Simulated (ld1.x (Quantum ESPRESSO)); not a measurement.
# An ultrasoft potential for silver, from input to tests

Aim: build the potential from the settings below, then test how well it stands in for the atom: other configurations, scattering, ghost states and the plane-wave cutoff that it needs.

Program: ld1.x (Quantum ESPRESSO) 7.5. Reference atom: LDA (PW92), scalar-relativistic, spherical and spin-unpolarised. All values are calculated.

## Step 1: The design

The settings as typed:

```
element                 : silver (Ag, Z = 47)
type                    : ultrasoft
frozen core             : [Ar] 3d10
valence charge          : 19
reference configuration : 4s2 4p6 4d10 5s1 5p0
partial waves           : 4s (bound): rcut 1.20, rcutus 1.30 bohr; 5s (bound): rcut 1.20, rcutus 1.30 bohr; 4p (bound): rcut 1.50, rcutus 1.60 bohr; 5p (bound, empty): rcut 1.50, rcutus 1.60 bohr; 4d (bound): rcut 0.90, rcutus 1.10 bohr; 4d channel at 4.6 Ry: rcut 0.90, rcutus 1.10 bohr
local potential         : all-electron potential smoothed inside 1.00 bohr (lloc = -1)
core correction         : a·sin(br)/r model core inside 0.55 bohr
augmentation charge     : PSQ, inside the norm-conserving radii
```

The nodes and maxima of the atom's own shells, from an earlier all-electron run, set the scale for the radii.

All-electron outer shells of the reference configuration (LDA (PW92), scalar-relativistic, ld1.x):

```csv
shell,level (eV),outermost node (bohr),outermost maximum (bohr)
3p,-557.21,0.15,0.32
3d,-358.89,–,0.27
4s,-95.08,0.44,0.82
4p,-58.67,0.44,0.87
4d,-7.66,0.43,1.04
5s,-4.71,1.11,2.49
5p,-0.84,1.25,3.67
```

## Step 2: Generating the potential

Ag.in reads:

```
 &input
   title='Ag', zed=47., rel=1, dft='PW', iswitch=3,
   config='[Kr] 4d10 5s1 5p0',
   nld=3, rlderiv=1.75, eminld=-9.0, emaxld=5.0, deld=0.04
 /
 &inputp
   pseudotype=3, tm=.true., lloc=-1, rcloc=1.00,
   nlcc=.true., rcore=0.55,
   which_augfun='PSQ', rmatch_augfun_nc=.true.,
   file_pseudopw='Ag.UPF', file_wfcaegen='ae.wfc', file_wfcncgen='nc.wfc', file_beta='beta', file_chi='chi', file_wfcusgen='us.wfc'
 /
6
4S  1  0   2.00   0.00  1.20  1.30  0.0
5S  2  0   1.00   0.00  1.20  1.30  0.0
4P  2  1   6.00   0.00  1.50  1.60  0.0
5P  3  1   0.00   0.00  1.50  1.60  0.0
4D  3  2  10.00   0.00  0.90  1.10  0.0
4D  3  2   0.00   4.60  0.90  1.10  0.0
 &test
   configts(1)='4s2 4p6 4d10 5s1 5p0'
 /
```

Command:

```bash
ld1.x < Ag.in > Ag.out
```

What the program wrote to Ag.out (without the banner and most projector matrices):

```text
     Program LD1 v.7.5
     --------------------------- All-electron run ----------------------------

     Ag
     scalar relativistic calculation

     atomic number is 47.00
     dft =PW   lsd =0 sic =0 latt =0  beta=0.20 tr2=1.0E-14
     Exchange-correlation= PW
                           (   1   4   0   0   0   0   0)
     mesh =1237 r(mesh) =  99.46963 a.u. xmin = -7.00 dx = 0.01250
     1 Ry =  13.60569312 eV, c = 137.03599908

     n l     nl                  e(Ry)          e(Ha)          e(eV)
     1 0     1S 1( 2.00)     -1859.4407      -929.7204    -25298.9802
     2 0     2S 1( 2.00)      -273.8436      -136.9218     -3725.8315
     2 1     2P 1( 6.00)      -245.7925      -122.8962     -3344.1767
     3 0     3S 1( 2.00)       -50.1677       -25.0839      -682.5665
     3 1     3P 1( 6.00)       -40.9541       -20.4770      -557.2086
     4 0     4S 1( 2.00)        -6.9881        -3.4940       -95.0776
     4 1     4P 1( 6.00)        -4.3120        -2.1560       -58.6679
     3 2     3D 1(10.00)       -26.3780       -13.1890      -358.8904
     4 2     4D 1(10.00)        -0.5632        -0.2816        -7.6622
     5 0     5S 1( 1.00)        -0.3464        -0.1732        -4.7129
     5 1     5P 1( 0.00)        -0.0619        -0.0310        -0.8425

     final scf error:  5.3E-15 reached in  25 iterations

     Etot =  -10622.268280 Ry,   -5311.134140 Ha, -144523.322487 eV

     Ekin =   11032.477641 Ry,    5516.238821 Ha,  150104.505170 eV
     Encl =  -25685.717747 Ry,  -12842.858874 Ha, -349471.993312 eV
     Eh   =    4319.225217 Ry,    2159.612608 Ha,   58766.052826 eV
     Exc  =    -288.253390 Ry,    -144.126695 Ha,   -3921.887172 eV

     normalization and overlap integrals

     s(1S/1S) =  1.000000  <r> =   0.0311  <r2> =    0.0013  r(max) =   0.0202
     s(2S/2S) =  1.000000  <r> =   0.1351  <r2> =    0.0215  r(max) =   0.1136
     s(2P/2P) =  1.000000  <r> =   0.1177  <r2> =    0.0169  r(max) =   0.0907
     s(3S/3S) =  1.000000  <r> =   0.3692  <r2> =    0.1559  r(max) =   0.3328
     s(3P/3P) =  1.000000  <r> =   0.3681  <r2> =    0.1574  r(max) =   0.3246
     s(4S/4S) =  1.000000  <r> =   0.9112  <r2> =    0.9421  r(max) =   0.8186
     s(4P/4P) =  1.000000  <r> =   1.0003  <r2> =    1.1495  r(max) =   0.8714
     s(3D/3D) =  1.000000  <r> =   0.3460  <r2> =    0.1427  r(max) =   0.2725
     s(4D/4D) =  1.000000  <r> =   1.4213  <r2> =    2.5206  r(max) =   1.0381
     s(5S/5S) =  1.000000  <r> =   3.1088  <r2> =   11.2422  r(max) =   2.4902
     s(5P/5P) =  1.000000  <r> =   5.0009  <r2> =   30.4738  r(max) =   3.6688

     ------------------------ End of All-electron run ------------------------

     --------------------- Generating US pseudopotential ---------------------

      Generating local potential from pseudized AE potential:
      Matching radius rcloc =   1.0000

      Local pseudo, rcloc= 1.000 Estimated cut-off energy=    25.13 Ry

      Computing core charge for nlcc:

       r > 0.56 : true rho core
       r < 0.56 : rho core = a sin(br)/r    a=  61.09  b=   4.81

      Integrated core pseudo-charge :   9.19
      Wfc-us  4S rcutus= 1.316  Estimated cut-off energy=    30.80 Ry
      Wfc-us  5S rcutus= 1.316  Estimated cut-off energy=    59.32 Ry
      Wfc-us  4P rcutus= 1.608  Estimated cut-off energy=    33.04 Ry
      Wfc-us  5P rcutus= 1.608  Estimated cut-off energy=    60.95 Ry
      Wfc-us  4D rcutus= 1.105  Estimated cut-off energy=    91.45 Ry
      Wfc-us  4D rcutus= 1.105  Estimated cut-off energy=   106.59 Ry

     Q pseudized with Bessel functions
     Expected ecutrho=     494.8935 due to l1=  2   l2=  2

     ------------------- End of pseudopotential generation -------------------

     [... the all-electron block is printed once more ...]


     Computing logarithmic derivative in   1.74390
     Computing logarithmic derivative in   1.74390
     Computing the partial wave expansion
     R is outside the sphere for l=    0 j= 0.00
     R is outside the sphere for l=    0 j= 0.00
     R is outside the sphere for l=    1 j= 0.00
     R is outside the sphere for l=    1 j= 0.00
     R is outside the sphere for l=    2 j= 0.00
     R is outside the sphere for l=    2 j= 0.00

     ---------------------- Testing the pseudopotential ----------------------

     Ag
     scalar relativistic calculation

     atomic number is 47.00   valence charge is 19.00
     dft =PW   lsd =0 sic =0 latt =0  beta=0.20 tr2=1.0E-14
     mesh =1237 r(mesh) =  99.46963 xmin = -7.00 dx = 0.01250

     n l     nl             e AE (Ry)        e PS (Ry)    De AE-PS (Ry)
     1 0     4S   1( 2.00)       -6.98807       -6.98804       -0.00004
     2 1     4P   1( 6.00)       -4.31201       -4.31197       -0.00004
     3 2     4D   1(10.00)       -0.56316       -0.56314       -0.00002
     2 0     5S   1( 1.00)       -0.34639       -0.34638       -0.00001
     3 1     5P   1( 0.00)       -0.06192       -0.06192       -0.00000

     eps = 8.4E-16  iter =  6

     Etot =  -10622.268280 Ry,   -5311.134140 Ha, -144523.322487 eV
     Etotps =  -326.643543 Ry,    -163.321771 Ha,   -4444.211803 eV

     Ekin =     110.994159 Ry,      55.497080 Ha,    1510.152467 eV
     Encl =    -686.930932 Ry,    -343.465466 Ha,   -9346.171460 eV
     Ehrt =     258.222365 Ry,     129.111182 Ha,    3513.294250 eV
     Ecxc =     -62.501713 Ry,     -31.250856 Ha,    -850.379123 eV
     (Ecc =     -29.717338 Ry,     -14.858669 Ha,    -404.324983 eV)
     Epseu=      53.572579 Ry,      26.786289 Ha,     728.892064 eV

     ---------------------- End of pseudopotential test ----------------------
```

Run time: 2.4 s. Hardware: 1 thread of Neoverse-V1, shared host. (Generation and the later configuration tests together.)

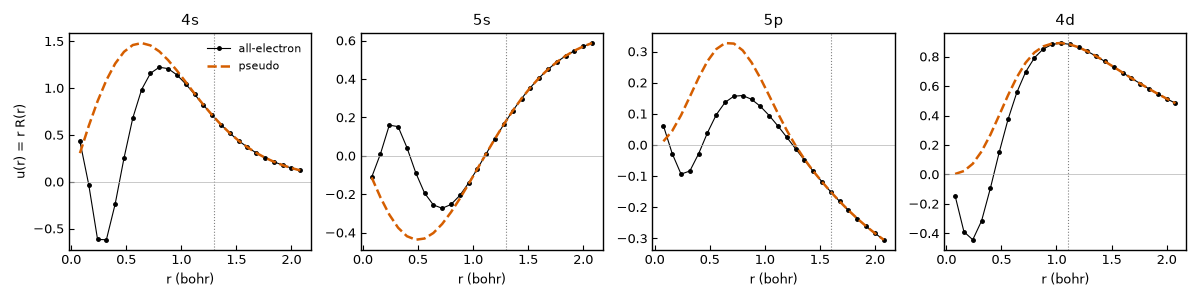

All-electron and pseudo partial waves (4s, 5s, 5p, 4d), with the matching radii dotted. The curves join 26 sampled radii, too few to resolve the innermost nodes.

## Step 3: Testing the new file in other configurations

Ag.test.in reads:

```
 &input
   title='Ag', zed=47., rel=1, dft='PW', iswitch=2,
   config='[Kr] 4d10 5s1 5p0'
 /
 &test
   file_pseudo='Ag.UPF', nconf=10,
   configts(1)='4s2 4p6 4d10 5s1 5p0',
   configts(2)='4s2 4p6 4d10 5s0 5p0',
   configts(3)='4s2 4p6 4d9 5s0 5p0',
   configts(4)='4s2 4p6 4d8 5s0 5p0',
   configts(5)='4s1 4p6 4d10 5s1 5p0',
   configts(6)='4s2 4p6 4d9 5s1 5p0',
   configts(7)='4s2 4p6 4d7 5s0 5p0',
   configts(8)='4s2 4p5 4d10 5s1 5p0',
   configts(9)='4s2 4p6 4d10 5s1 5p0', lsdts(9)=1,
   configts(10)='4s2 4p6 4d9 5s0 5p0', lsdts(10)=1
 /
```

Command:

```bash
ld1.x < Ag.test.in > Ag.test.out
```

Ag.test.out, the pseudopotential blocks:

```text
     ---------------------- Testing the pseudopotential ----------------------

     Ag
     scalar relativistic calculation

     atomic number is 47.00   valence charge is 19.00
     dft =PW   lsd =0 sic =0 latt =0  beta=0.20 tr2=1.0E-14
     mesh =1237 r(mesh) =  99.46963 xmin = -7.00 dx = 0.01250

     n l     nl             e AE (Ry)        e PS (Ry)    De AE-PS (Ry)
     1 0     4S   1( 2.00)       -6.98807       -6.98804       -0.00004
     2 1     4P   1( 6.00)       -4.31201       -4.31197       -0.00004
     3 2     4D   1(10.00)       -0.56316       -0.56314       -0.00002
     2 0     5S   1( 1.00)       -0.34639       -0.34638       -0.00001
     3 1     5P   1( 0.00)       -0.06192       -0.06192       -0.00000

     eps = 8.4E-16  iter =  6

     Etot =  -10622.268280 Ry,   -5311.134140 Ha, -144523.322487 eV
     Etotps =  -326.643543 Ry,    -163.321771 Ha,   -4444.211803 eV

     Ekin =     110.994159 Ry,      55.497080 Ha,    1510.152467 eV
     Encl =    -686.930932 Ry,    -343.465466 Ha,   -9346.171460 eV
     Ehrt =     258.222365 Ry,     129.111182 Ha,    3513.294250 eV
     Ecxc =     -62.501713 Ry,     -31.250856 Ha,    -850.379123 eV
     (Ecc =     -29.717338 Ry,     -14.858669 Ha,    -404.324983 eV)
     Epseu=      53.572579 Ry,      26.786289 Ha,     728.892064 eV

     ---------------------- End of pseudopotential test ----------------------

     ---------------------- Testing the pseudopotential ----------------------

     Ag
     [...]
     n l     nl             e AE (Ry)        e PS (Ry)    De AE-PS (Ry)
     1 0     4S   1( 2.00)       -7.59728       -7.59681       -0.00047
     2 1     4P   1( 6.00)       -4.92339       -4.92272       -0.00067
     3 2     4D   1(10.00)       -1.17009       -1.16994       -0.00015
     2 0     5S   1( 0.00)       -0.85398       -0.85402        0.00004
     3 1     5P   1( 0.00)       -0.47141       -0.47153        0.00012

     eps = 7.8E-15  iter = 10

     Etot =  -10621.673289 Ry,   -5310.836645 Ha, -144515.227224 eV
     Etotps =  -326.048435 Ry,    -163.024217 Ha,   -4436.114947 eV
     dEtot_ae =       0.594991 Ry
     dEtot_ps =       0.595108 Ry,   Delta E=      -0.000117 Ry

     [...]
     ---------------------- End of pseudopotential test ----------------------

     ---------------------- Testing the pseudopotential ----------------------

     Ag
     [...]
     n l     nl             e AE (Ry)        e PS (Ry)    De AE-PS (Ry)
     1 0     4S   1( 2.00)       -8.64725       -8.65115        0.00390
     2 1     4P   1( 6.00)       -5.96126       -5.96565        0.00440
     3 2     4D   1( 9.00)       -2.14255       -2.14396        0.00141
     2 0     5S   1( 0.00)       -1.55281       -1.55304        0.00023
     3 1     5P   1( 0.00)       -1.06417       -1.06327       -0.00090

     eps = 6.0E-15  iter =  9

     Etot =  -10620.028009 Ry,   -5310.014005 Ha, -144492.842053 eV
     Etotps =  -324.402570 Ry,    -162.201285 Ha,   -4413.721820 eV
     dEtot_ae =       2.240271 Ry
     dEtot_ps =       2.240972 Ry,   Delta E=      -0.000702 Ry

     [...]
     ---------------------- End of pseudopotential test ----------------------

     ---------------------- Testing the pseudopotential ----------------------

     Ag
     [...]
     n l     nl             e AE (Ry)        e PS (Ry)    De AE-PS (Ry)
     1 0     4S   1( 2.00)       -9.82763       -9.84046        0.01283  !
     2 1     4P   1( 6.00)       -7.12416       -7.13836        0.01420  !
     3 2     4D   1( 8.00)       -3.23195       -3.23793        0.00598  !
     2 0     5S   1( 0.00)       -2.33348       -2.33528        0.00180
     3 1     5P   1( 0.00)       -1.75139       -1.74906       -0.00233

     eps = 2.5E-15  iter = 13

     Etot =  -10617.349836 Ry,   -5308.674918 Ha, -144456.403643 eV
     Etotps =  -321.720692 Ry,    -160.860346 Ha,   -4377.233005 eV
     dEtot_ae =       4.918444 Ry
     dEtot_ps =       4.922851 Ry,   Delta E=      -0.004407 Ry

     [...]
     ---------------------- End of pseudopotential test ----------------------

     ---------------------- Testing the pseudopotential ----------------------

     Ag
     [...]
     n l     nl             e AE (Ry)        e PS (Ry)    De AE-PS (Ry)
     1 0     4S   1( 1.00)       -8.05823       -8.07193        0.01370  !
     2 1     4P   1( 6.00)       -5.35579       -5.37161        0.01582  !
     3 2     4D   1(10.00)       -1.50691       -1.51075        0.00384
     2 0     5S   1( 1.00)       -0.97391       -0.97403        0.00012
     3 1     5P   1( 0.00)       -0.55638       -0.55400       -0.00239

     eps = 9.2E-15  iter = 13

     Etot =  -10614.764847 Ry,   -5307.382424 Ha, -144421.233081 eV
     Etotps =  -319.130928 Ry,    -159.565464 Ha,   -4341.997469 eV
     dEtot_ae =       7.503433 Ry
     dEtot_ps =       7.512615 Ry,   Delta E=      -0.009182 Ry

     [...]
     ---------------------- End of pseudopotential test ----------------------

     ---------------------- Testing the pseudopotential ----------------------

     Ag
     [...]
     n l     nl             e AE (Ry)        e PS (Ry)    De AE-PS (Ry)
     1 0     4S   1( 2.00)       -7.92478       -7.92795        0.00318
     2 1     4P   1( 6.00)       -5.23836       -5.24202        0.00366
     3 2     4D   1( 9.00)       -1.43133       -1.43230        0.00097
     2 0     5S   1( 1.00)       -0.96610       -0.96608       -0.00002
     3 1     5P   1( 0.00)       -0.55371       -0.55305       -0.00066

     eps = 6.6E-16  iter = 10

     Etot =  -10621.284860 Ry,   -5310.642430 Ha, -144509.942377 eV
     Etotps =  -325.659717 Ry,    -162.829858 Ha,   -4430.826166 eV
     dEtot_ae =       0.983420 Ry
     dEtot_ps =       0.983826 Ry,   Delta E=      -0.000406 Ry

     [...]
     ---------------------- End of pseudopotential test ----------------------

     ---------------------- Testing the pseudopotential ----------------------

     Ag
     [...]
     n l     nl             e AE (Ry)        e PS (Ry)    De AE-PS (Ry)
     1 0     4S   1( 2.00)      -11.11366      -11.14097        0.02731  !
     2 1     4P   1( 6.00)       -8.38813       -8.41727        0.02914  !
     3 2     4D   1( 7.00)       -4.41818       -4.43289        0.01471  !
     2 0     5S   1( 0.00)       -3.18283       -3.18907        0.00624  !
     3 1     5P   1( 0.00)       -2.51556       -2.51296       -0.00260

     eps = 4.7E-15  iter = 12

     Etot =  -10613.532756 Ry,   -5306.766378 Ha, -144404.469635 eV
     Etotps =  -317.893120 Ry,    -158.946560 Ha,   -4325.156238 eV
     dEtot_ae =       8.735523 Ry
     dEtot_ps =       8.750423 Ry,   Delta E=      -0.014899 Ry

     [...]
     ---------------------- End of pseudopotential test ----------------------

     ---------------------- Testing the pseudopotential ----------------------

     Ag
     [...]
     n l     nl             e AE (Ry)        e PS (Ry)    De AE-PS (Ry)
     1 0     4S   1( 2.00)       -8.02975       -8.04507        0.01532  !
     2 1     4P   1( 5.00)       -5.33217       -5.34916        0.01699  !
     3 2     4D   1(10.00)       -1.49409       -1.49810        0.00401
     2 0     5S   1( 1.00)       -0.97462       -0.97478        0.00016
     3 1     5P   1( 0.00)       -0.55707       -0.55393       -0.00314

     eps = 9.3E-16  iter = 12

     Etot =  -10617.464942 Ry,   -5308.732471 Ha, -144457.969746 eV
     Etotps =  -321.829046 Ry,    -160.914523 Ha,   -4378.707238 eV
     dEtot_ae =       4.803338 Ry
     dEtot_ps =       4.814497 Ry,   Delta E=      -0.011159 Ry

     [...]
     ---------------------- End of pseudopotential test ----------------------

     ---------------------- Testing the pseudopotential ----------------------

     Ag
     [...]
     n l     nl             e AE (Ry)        e PS (Ry)    De AE-PS (Ry)
     1 0     4S   1( 1.00)       -6.98513       -6.98466       -0.00047
     2 1     4P   1( 3.00)       -4.30973       -4.30948       -0.00024
     3 2     4D   1( 5.00)       -0.56678       -0.56657       -0.00021
     2 0     5S   1( 1.00)       -0.36614       -0.36615        0.00001
     3 1     5P   1( 0.00)       -0.07547       -0.07543       -0.00003
     1 0     4S   2( 1.00)       -6.98460       -6.98496        0.00036
     2 1     4P   2( 3.00)       -4.30797       -4.30809        0.00012
     3 2     4D   2( 5.00)       -0.55323       -0.55339        0.00016
     2 0     5S   2( 0.00)       -0.31823       -0.31819       -0.00004
     3 1     5P   2( 0.00)       -0.04187       -0.04189        0.00002

     eps = 6.0E-15  iter = 12

     Etot =  -10622.280122 Ry,   -5311.140061 Ha, -144523.483605 eV
     Etotps =  -326.655399 Ry,    -163.327699 Ha,   -4444.373114 eV
     dEtot_ae =      -0.011842 Ry
     dEtot_ps =      -0.011856 Ry,   Delta E=       0.000014 Ry

     [...]
     ---------------------- End of pseudopotential test ----------------------

     ---------------------- Testing the pseudopotential ----------------------

     Ag
     [...]
     n l     nl             e AE (Ry)        e PS (Ry)    De AE-PS (Ry)
     1 0     4S   1( 1.00)       -8.67203       -8.67716        0.00513  !
     2 1     4P   1( 3.00)       -5.98647       -5.99076        0.00429
     3 2     4D   1( 5.00)       -2.16610       -2.16822        0.00211
     2 0     5S   1( 0.00)       -1.56314       -1.56299       -0.00015
     3 1     5P   1( 0.00)       -1.07095       -1.07106        0.00011
     1 0     4S   2( 1.00)       -8.62013       -8.62258        0.00245
     2 1     4P   2( 3.00)       -5.93372       -5.93812        0.00440
     3 2     4D   2( 4.00)       -2.11695       -2.11753        0.00059
     2 0     5S   2( 0.00)       -1.54157       -1.54217        0.00060
     3 1     5P   2( 0.00)       -1.05678       -1.05489       -0.00189

     eps = 6.2E-15  iter = 13

     Etot =  -10620.040293 Ry,   -5310.020146 Ha, -144493.009178 eV
     Etotps =  -324.415240 Ry,    -162.207620 Ha,   -4413.894205 eV
     dEtot_ae =       2.227987 Ry
     dEtot_ps =       2.228302 Ry,   Delta E=      -0.000315 Ry

     [...]
     ---------------------- End of pseudopotential test ----------------------
```

The tests as a table, with energies relative to 4s2 4p6 4d10 5s1 5p0. Spin-polarised rows fill open shells by Hund's rule and count from the unpolarised reference.

```csv
valence configuration,charge,ΔE all-electron (eV),error AE − PS (meV)
4s2 4p6 4d10 5s0 5p0,+1,8.095,-1.6
4s2 4p6 4d9 5s0 5p0,+2,30.480,-9.6
4s2 4p6 4d8 5s0 5p0,+3,66.919,-60
4s1 4p6 4d10 5s1 5p0,+1,102.089,-125
4s2 4p6 4d9 5s1 5p0,+1,13.380,-5.5
4s2 4p6 4d7 5s0 5p0,+4,118.853,-203
4s2 4p5 4d10 5s1 5p0,+1,65.353,-152
4s2 4p6 4d10 5s1 5p0 (spin-polarised),0,-0.161,+0.2
4s2 4p6 4d9 5s0 5p0 (spin-polarised),+2,30.313,-4.3
```

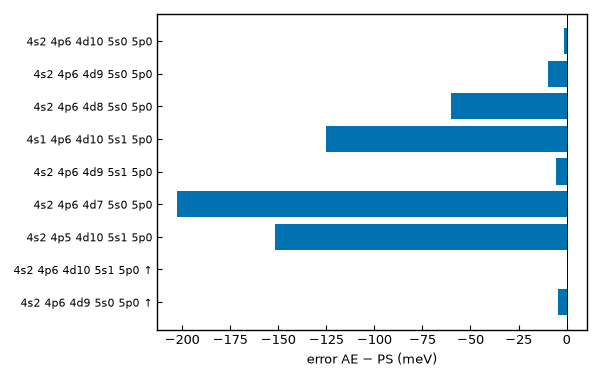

Error of the potential in each test configuration; ↑ marks spin-polarised tests.

## Step 4: Logarithmic derivatives

Taken from the files of the generation run. The phase is arctan(r·u′/u) with u = r·R, unwrapped, with energies in Ry. A pole is an energy at which the radial function vanishes at the test radius. The pseudo phase is shifted by a multiple of π to meet the all-electron one at the reference energy. Levels narrower than the energy grid can be missing from the poles. Left out: p, where the overlap operator is not positive , so their phases aren't trusted. The last column is the largest difference on the grid between −1 and +1 Ry.

```tsv
channel	radius (bohr)	reference (Ry)	poles AE	poles PS	window around the reference with phases within 0.05 rad (Ry)	largest difference near zero (rad)
s	1.74	-0.35	-6.63	-6.63	the whole range	0.001
d	1.74	-0.56	0.96	0.96	the whole range	0.000
```

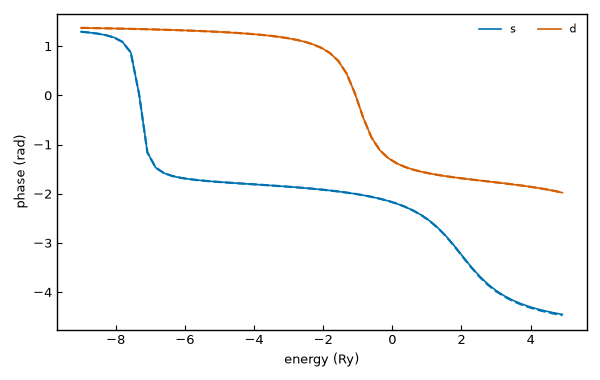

Phases by channel: all-electron solid, pseudo dashed.

## Step 5: Cutoff and ghost test in a Bessel basis

A separate test, outside the generator: the pseudo-atom's Hamiltonian at the reference potential is diagonalised in spherical Bessel functions j_l(qr) that vanish at 20 bohr, with q² up to the cutoff.

No cutoffs are read. The overlap operator is not positive in p (lowest eigenvalue -0.178), so the test is not defined there. The ghost test is not conclusive.

## Step 6: Results

| quantity | value |
| --- | --- |
| cutoffs | not determined |
| bound ghosts | not determined |
| largest test error (AE − PS), unpolarised tests | -203 meV, for 4s2 4p6 4d7 5s0 5p0 |
| largest phase difference near zero energy, channels read | 0.001 rad |
| lowest eigenvalue of the overlap (Bessel basis) | -0.178 (p) |
| density cutoff estimated by the generator | 495 Ry |

What this shows: The overlap operator is not positive definite in p, so a plane-wave run would break down once the basis is large enough. By total energies transferability is fair for so large an energy: the largest error is 203 meV on 118.9 eV, for 4s2 4p6 4d7 5s0 5p0. That test lies far up in energy; among those under 40 eV, nearer to bonding, the largest error is 9.6 meV. No cutoffs are read. Ghosts could not be judged. Near zero energy the phases of the channels with partial waves that could be evaluated agree within 0.001 rad. These are tests on the free atom; a crystal test is still owed.
